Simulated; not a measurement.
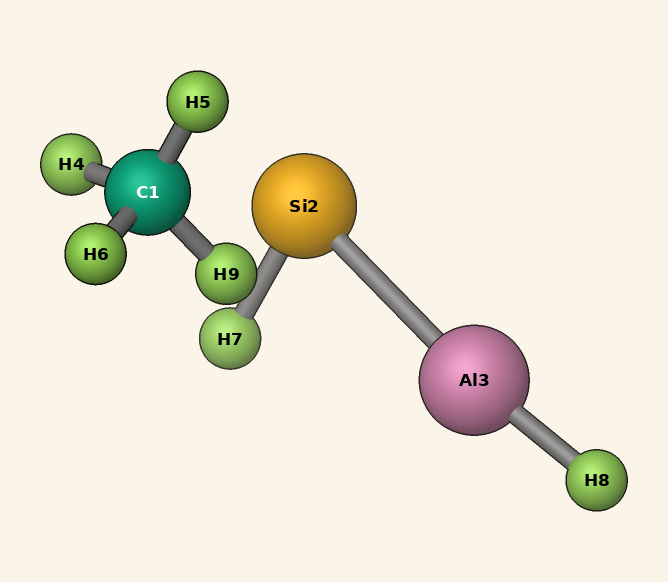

Atoms carry their numbers in the input. Charge +1, singlet. Computed geometry: PBE0-D4/def2-TZVP optimisation. No frequency run is at hand to confirm it as a minimum.

What are the angles Al3–Si2–H7, Si2–Al3–H8?

```json
{"angle": "Al3–Si2–H7", "degrees": "81.6"}
{"angle": "Si2–Al3–H8", "degrees": "172.0"}
```

Cost: the PBE0-D4/def2-TZVP run behind this (9 atoms in its input) took 20 s of wall time on 2 threads of Arm Neoverse V1. The host was shared, so the time is rough. The program was a development build.
